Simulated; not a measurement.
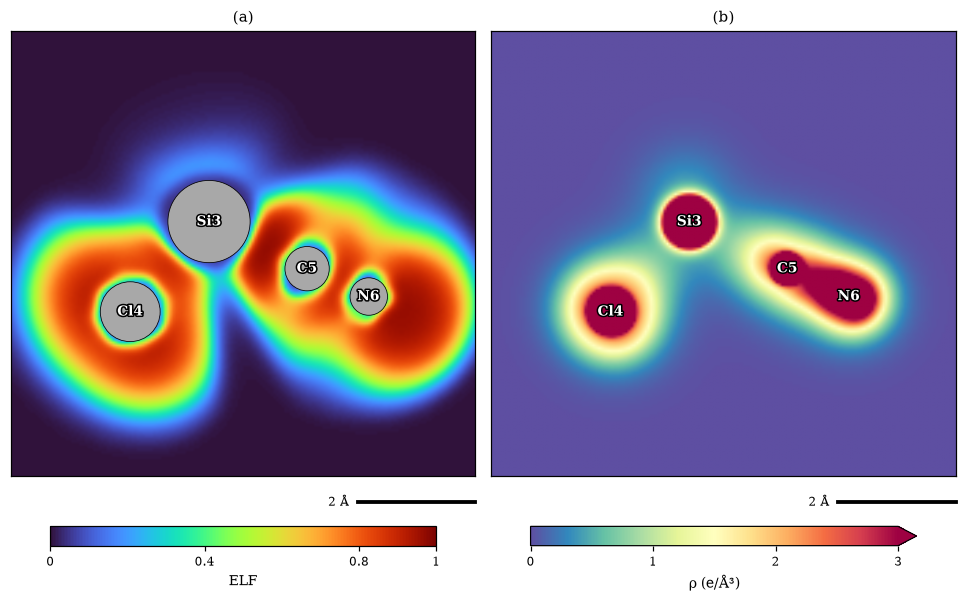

C$_{2}$H$_{4}$ClNOSi (SMILES CO[SiH](Cl)C#N). (a) electron localisation function; (b) total electron density on the plane of atoms Cl4, Si3 and C5. Grey discs cover the atomic cores in the ELF map.

Geometry: PBE0-D4/def2-TZVP.

Level of theory: RKS PBE0-D4/def2-TZVPP.

```yaml
atoms:
  - { symbol: C, position_ang: [-0.3758, -1.1826, 0.9887] }
  - { symbol: O, position_ang: [0.7657, -0.6267, 0.3569] }
  - { symbol: Si, position_ang: [0.7624, 0.4432, -0.8477] }
  - { symbol: Cl, position_ang: [-0.1432, -0.2657, -2.5287] }
  - { symbol: C, position_ang: [-0.2310, 1.9197, -0.3359] }
  - { symbol: N, position_ang: [-0.8469, 2.8262, 0.0179] }
  - { symbol: H, position_ang: [-0.0277, -1.7900, 1.8233] }
  - { symbol: H, position_ang: [-0.9324, -1.8152, 0.2926] }
  - { symbol: H, position_ang: [-1.0348, -0.3968, 1.3689] }
  - { symbol: H, position_ang: [2.1467, 0.8366, -1.1333] }
```

**What do the fields say about this system?**

- Atoms in the plane: Si, Cl, C and N.
- C–N (1.15 Å): ρ is about 3.7 e/Å³ halfway; the ELF peaks at about 0.85 between the atoms: a multiple bond.
- C–Si (1.85 Å): ρ at the midpoint is about 0.95 e/Å³; the ELF peaks at about 0.95 between the atoms, as expected for a covalent bond.
- Si–Cl (2.04 Å): ρ is about 0.94 e/Å³ halfway; the ELF peaks at about 0.90 between the atoms; a shared but strongly polarised pair.
- The ELF also peaks beside Cl4 and N6, away from the bonds: lone-pair regions.

The PBE0-D4/def2-TZVPP single point behind this (10 atoms in its input) took 3.9 s on 4 threads of Arm Neoverse V1. Command: `dft run in.yaml --threads 4 --pin off --events-out ev --progress --plain --max-ram 10444MiB`. The host was shared with other jobs. The program was a development build.
